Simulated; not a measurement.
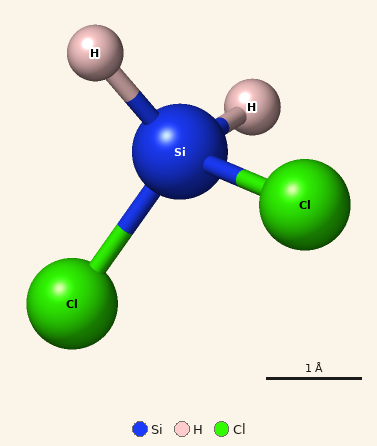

Fig. 1: The input geometry (ball-and-stick view, seen at a tilt). Bond lengths as drawn: Cl–Si 2.06 Å and H–Si 1.48 Å.

**SiH₂Cl₂: nudged elastic band**

- system: SiH₂Cl₂
- method: RKS PBE0-D4/def2-SVP

One setting was made poor on purpose. It belongs to a series of runs on one base structure; here: band between the two ends.

**The program's output**
```
Engine: dft, aarch64-unknown-linux-gnu
Functional definition: PBE0
  parameter a = 0.25
  parameter kappa = 0.804
  parameter beta = 0.06672455060314922
  exchange = (1 - a)*pbe_x(kappa = kappa, mu = beta*pi^2/3) + a*exact_x
  correlation = pbe_c(beta = beta)
629 factors; integrals over basis functions are off by at most 1.5e-4 eV
mean field evaluation 1: about -32935.7840 eV, gradient 1.1e1 eV
mean field evaluation 2: about -32935.8763 eV, gradient 8.7e0 eV
mean field evaluation 4: about -32936.0664 eV, gradient 2.1e-1 eV
mean field evaluation 8: about -32936.0674 eV, gradient 5.7e-3 eV
mean field -32936.06736426 eV, -1210.3781507684 hartree, gradient 2.5e-5 eV, S^2 0.000000; 0 other end points of the search recorded, 0 dependent functions left out
the calculation of the forces begins
reference -32936.06738336 eV, -1210.3781514701 hartree; 25, 25 occupied and 39, 39 virtual orbitals, 629 factors
631 factors; integrals over basis functions are off by at most 1.1e-3 eV
mean field evaluation 16: about -32933.3270 eV, gradient 1.7e0 eV
mean field -32933.33790673 eV, -1210.2778450542 hartree, gradient 4.7e-5 eV, S^2 0.000000; 0 other end points of the search recorded, 0 dependent functions left out
the calculation of the forces begins
reference -32933.33792772 eV, -1210.2778458254 hartree; 25, 25 occupied and 39, 39 virtual orbitals, 631 factors
NEB end point (image 0): max|allowed force component| = 1.287e-2 eV/Å (the criterion of neb.relax_end_points is 1.000e-2)
NEB end point (image 2): max|allowed force component| = 7.573e-3 eV/Å (the criterion of neb.relax_end_points is 1.000e-2)
629 factors; integrals over basis functions are off by at most 9.7e-4 eV
mean field evaluation 32: about -32933.1470 eV, gradient 2.1e-1 eV
mean field -32933.14832186 eV, -1210.2708779386 hartree, gradient 3.3e-5 eV, S^2 0.000000; 0 other end points of the search recorded, 0 dependent functions left out
the calculation of the forces begins
reference -32933.14834188 eV, -1210.2708786743 hartree; 25, 25 occupied and 39, 39 virtual orbitals, 629 factors
NEB iter   1: max|band force component| = 4.483e0 eV/Å  barrier→ = 2.9224 eV  barrier← = 0.1962 eV  Δτ_max = 0.1828 Å  (68 SCF iters)
these checks for a lower state are left out or cut short: starts, cluster_reference, orbital_swaps, neighbouring_geometries, increment
629 factors; integrals over basis functions are off by at most 9.0e-4 eV
mean field -32933.40260885 eV, -1210.2802228130 hartree, gradient 2.1e-5 eV, S^2 0.000000; 0 other end points of the search recorded, 0 dependent functions left out
the calculation of the forces begins
reference -32933.40262863 eV, -1210.2802235399 hartree; 25, 25 occupied and 39, 39 virtual orbitals, 629 factors
NEB iter   2: max|band force component| = 3.771e0 eV/Å  barrier→ = 2.7262 eV  barrier← = 0.0000 eV  Δτ_max = 0.1894 Å  (26 SCF iters)
these checks for a lower state are left out or cut short: starts, cluster_reference, orbital_swaps, neighbouring_geometries, increment
629 factors; integrals over basis functions are off by at most 8.1e-4 eV
mean field -32933.16260874 eV, -1210.2714029717 hartree, gradient 2.3e-5 eV, S^2 0.000000; 0 other end points of the search recorded, 0 dependent functions left out
the calculation of the forces begins
reference -32933.16262846 eV, -1210.2714036964 hartree; 25, 25 occupied and 39, 39 virtual orbitals, 629 factors
NEB iter   3: max|band force component| = 1.321e0 eV/Å  barrier→ = 2.9000 eV  barrier← = 0.1738 eV  Δτ_max = 0.0969 Å  (27 SCF iters)
these checks for a lower state are left out or cut short: starts, cluster_reference, orbital_swaps, neighbouring_geometries, increment
630 factors; integrals over basis functions are off by at most 9.2e-4 eV
mean field -32933.02297456 eV, -1210.2662715105 hartree, gradient 2.0e-5 eV, S^2 0.000000; 0 other end points of the search recorded, 0 dependent functions left out
the calculation of the forces begins
reference -32933.02299424 eV, -1210.2662722336 hartree; 25, 25 occupied and 39, 39 virtual orbitals, 630 factors
NEB iter   4: max|band force component| = 5.670e-1 eV/Å  barrier→ = 3.0397 eV  barrier← = 0.3135 eV  Δτ_max = 0.0459 Å  (27 SCF iters)
these checks for a lower state are left out or cut short: starts, cluster_reference, orbital_swaps, neighbouring_geometries, increment
630 factors; integrals over basis functions are off by at most 1.0e-3 eV
mean field evaluation 64: about -32933.0579 eV, gradient 4.6e-2 eV
mean field -32933.05960201 eV, -1210.2676175444 hartree, gradient 2.2e-5 eV, S^2 0.000000; 0 other end points of the search recorded, 0 dependent functions left out
the calculation of the forces begins
reference -32933.05962166 eV, -1210.2676182663 hartree; 25, 25 occupied and 39, 39 virtual orbitals, 630 factors
NEB iter   5: max|band force component| = 1.960e0 eV/Å  barrier→ = 3.0042 eV  barrier← = 0.2780 eV  CI = image 1  Δτ_max = 0.2000 Å  (26 SCF iters)
these checks for a lower state are left out or cut short: starts, cluster_reference, orbital_swaps, neighbouring_geometries, increment
630 factors; integrals over basis functions are off by at most 1.4e-3 eV
mean field -32933.03873273 eV, -1210.2668506124 hartree, gradient 5.3e-5 eV, S^2 0.000000; 0 other end points of the search recorded, 0 dependent functions left out
the calculation of the forces begins
reference -32933.03875215 eV, -1210.2668513259 hartree; 25, 25 occupied and 39, 39 virtual orbitals, 630 factors
NEB iter   6: max|band force component| = 1.164e0 eV/Å  barrier→ = 3.0258 eV  barrier← = 0.2996 eV  CI = image 1  Δτ_max = 0.0823 Å  (29 SCF iters)
these checks for a lower state are left out or cut short: starts, cluster_reference, orbital_swaps, neighbouring_geometries, increment
630 factors; integrals over basis functions are off by at most 1.5e-3 eV
mean field -32933.06874275 eV, -1210.2679534602 hartree, gradient 1.9e-5 eV, S^2 0.000000; 0 other end points of the search recorded, 0 dependent functions left out
the calculation of the forces begins
reference -32933.06876213 eV, -1210.2679541725 hartree; 25, 25 occupied and 39, 39 virtual orbitals, 630 factors
NEB iter   7: max|band force component| = 5.242e-1 eV/Å  barrier→ = 2.9949 eV  barrier← = 0.2687 eV  CI = image 1  Δτ_max = 0.0312 Å  (27 SCF iters)
these checks for a lower state are left out or cut short: starts, cluster_reference, orbital_swaps, neighbouring_geometries, increment
631 factors; integrals over basis functions are off by at most 7.0e-4 eV
mean field -32933.06831625 eV, -1210.2679377866 hartree, gradient 7.0e-5 eV, S^2 0.000000; 0 other end points of the search recorded, 0 dependent functions left out
the calculation of the forces begins
reference -32933.06833561 eV, -1210.2679384982 hartree; 25, 25 occupied and 39, 39 virtual orbitals, 631 factors
NEB iter   8: max|band force component| = 2.535e-1 eV/Å  barrier→ = 2.9946 eV  barrier← = 0.2684 eV  CI = image 1  Δτ_max = 0.0117 Å  (23 SCF iters)
these checks for a lower state are left out or cut short: starts, cluster_reference, orbital_swaps, neighbouring_geometries, increment
631 factors; integrals over basis functions are off by at most 7.1e-4 eV
mean field -32933.06930865 eV, -1210.2679742566 hartree, gradient 7.0e-5 eV, S^2 0.000000; 0 other end points of the search recorded, 0 dependent functions left out
the calculation of the forces begins
reference -32933.06932803 eV, -1210.2679749689 hartree; 25, 25 occupied and 39, 39 virtual orbitals, 631 factors
NEB iter   9: max|band force component| = 1.080e-1 eV/Å  barrier→ = 2.9935 eV  barrier← = 0.2674 eV  CI = image 1  Δτ_max = 0.0095 Å  (23 SCF iters)
these checks for a lower state are left out or cut short: starts, cluster_reference, orbital_swaps, neighbouring_geometries, increment
631 factors; integrals over basis functions are off by at most 7.1e-4 eV
mean field evaluation 96: about -32933.0701 eV, gradient 3.3e-4 eV
mean field -32933.07014577 eV, -1210.2680050204 hartree, gradient 1.5e-5 eV, S^2 0.000000; 0 other end points of the search recorded, 0 dependent functions left out
the calculation of the forces begins
reference -32933.07016515 eV, -1210.2680057326 hartree; 25, 25 occupied and 39, 39 virtual orbitals, 631 factors
631 factors; integrals over basis functions are off by at most 7.1e-4 eV
mean field -32933.07014577 eV, -1210.2680050204 hartree, gradient 1.5e-5 eV, S^2 0.000000; 1 other end points of the search recorded, 0 dependent functions left out
the calculation of the forces begins
reference -32933.07016515 eV, -1210.2680057326 hartree; 25, 25 occupied and 39, 39 virtual orbitals, 631 factors
NEB iter  10: max|band force component| = 3.935e-2 eV/Å  barrier→ = 2.9928 eV  barrier← = 0.2666 eV  CI = image 1  Δτ_max = 0.0000 Å  (46 SCF iters)
```

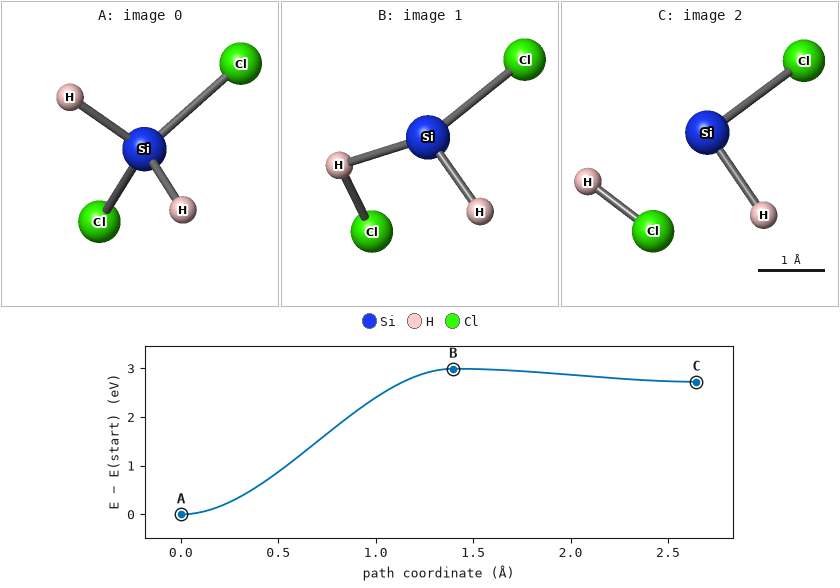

Fig. 2: Images of the last band (counted from 0; ball-and-stick, seen at a tilt) above the energy along the path; the line is a cubic interpolation that uses the forces. The highest image is number 1, 2.993 eV above the start and 0.267 eV above the end (the climbing image); the end lies 2.726 eV above the start. The path is 2.65 Å long. The band converged in 10 iterations.

```
Total energy: -32933.17755713 eV, -1210.2719523151 hartree
Atom 0 at    -0.442913     0.019976     0.360156 Å, force     0.016494     0.031351    -0.015399 eV/Å
Atom 1 at     0.898717    -0.037357     1.410993 Å, force    -0.015844    -0.006277    -0.017765 eV/Å
Atom 2 at     2.124830     0.001803     0.537311 Å, force    -0.009331     0.016059    -0.000613 eV/Å
Atom 3 at    -0.469231     1.128149    -0.663867 Å, force     0.017571    -0.037240     0.033893 eV/Å
Atom 4 at    -0.875206    -1.659273    -0.769691 Å, force    -0.008890    -0.003894    -0.000116 eV/Å
Dipole moment:    -0.199882     0.194747     0.125234 e Å
this run last wrote the band of iteration 10 to [file]
```

**The last band as extended XYZ (Å, eV, eV/Å)**
```
5
Properties=species:S:1:pos:R:3:forces:R:3 image=0 energy=-32936.17029
Si    0.1775   -0.0070    0.2449   -0.0033  -0.0059   0.0090
H    -0.0636   -0.0295    1.7089   -0.0006   0.0012  -0.0129
Cl    2.2064   -0.0368   -0.0842   -0.0052   0.0003  -0.0023
H    -0.3912    1.1989   -0.4056    0.0039  -0.0016   0.0027
Cl   -0.6929   -1.6723   -0.5892    0.0052   0.0058   0.0034
5
Properties=species:S:1:pos:R:3:forces:R:3 image=1 energy=-32933.17754
Si   -0.4429    0.0200    0.3602    0.0165   0.0314  -0.0154
H     0.8987   -0.0374    1.4110   -0.0158  -0.0063  -0.0178
Cl    2.1248    0.0018    0.5373   -0.0093   0.0161  -0.0006
H    -0.4692    1.1281   -0.6639    0.0176  -0.0372   0.0339
Cl   -0.8752   -1.6593   -0.7697   -0.0089  -0.0039  -0.0001
5
Properties=species:S:1:pos:R:3:forces:R:3 image=2 energy=-32933.44410
Si   -0.8919    0.2485    0.0282   -0.0073   0.0013   0.0064
H     1.5084   -0.3047    2.0396   -0.0033  -0.0044   0.0074
Cl    1.7445    0.1403    0.8525    0.0063   0.0035  -0.0076
H    -0.2313    1.0084   -1.1297    0.0027   0.0028  -0.0056
Cl   -0.8934   -1.6392   -0.9156    0.0015  -0.0031  -0.0006
```

The run was set up as follows.

**Input file**
```yaml
crystal:
  periodic: [false, false, false]
  atoms:
    - { symbol: Si, position_ang: [0.177483, -0.006961, 0.244885] }
    - { symbol: H, position_ang: [-0.063568, -0.029493, 1.708923] }
    - { symbol: Cl, position_ang: [2.206381, -0.036794, -0.084156] }
    - { symbol: H, position_ang: [-0.391245, 1.198867, -0.405594] }
    - { symbol: Cl, position_ang: [-0.692852, -1.67232, -0.589156] }
basis:
  gaussian: { orbitals: def2-SVP }
hamiltonian:
  xc: pbe0
  dispersion: d4
neb:
  order_check: false
  images: 1
  f_tol: 0.05
  max_iterations: 60
  climbing: true
  final_atoms:
    - { symbol: Si, position_ang: [-0.89190061, 0.24852893, 0.02819704] }
    - { symbol: H, position_ang: [1.50836051, -0.30465528, 2.03957534] }
    - { symbol: Cl, position_ang: [1.74445234, 0.14028303, 0.85246941] }
    - { symbol: H, position_ang: [-0.23133336, 1.00836975, -1.12969044] }
    - { symbol: Cl, position_ang: [-0.89337988, -1.63922744, -0.91564935] }
  initial_path:
    images:
      - { positions_ang: [[0.177483, -0.006961, 0.244885], [-0.063568, -0.029493, 1.708923], [2.206381, -0.036794, -0.084156], [-0.391245, 1.198867, -0.405594], [-0.692852, -1.67232, -0.589156]] }
      - { positions_ang: [[0.00018634, -0.00022415, -0.0004024], [0.65994083, -3.839e-05, 1.52278972], [2.26379237, 0.00224088, 0.5520805], [-0.68804664, 1.19055206, -0.4873758], [-0.99967389, -1.7392314, -0.71219002]] }
      - { positions_ang: [[-0.89190061, 0.24852893, 0.02819704], [1.50836051, -0.30465528, 2.03957534], [1.74445234, 0.14028303, 0.85246941], [-0.23133336, 1.00836975, -1.12969044], [-0.89337988, -1.63922744, -0.91564935]] }
```

Launch command:
```bash
dft run input.yaml --threads 1 --pin off --max-ram 2048MiB --backend cpu --events-out ev --progress --plain --runs-dir out
```

**Key numbers**

- outcome: converged
- highest image above the start: 2.993 eV
- highest image above the end: 0.267 eV
- hardware: 1 thread of Arm Neoverse V2, 24 GiB of memory available, shared host
- wall time: 20 s
- peak memory: 0.12 GiB

A deliberately poor setting: few images. Whether the highest image is a saddle point, and of what order, was not checked.
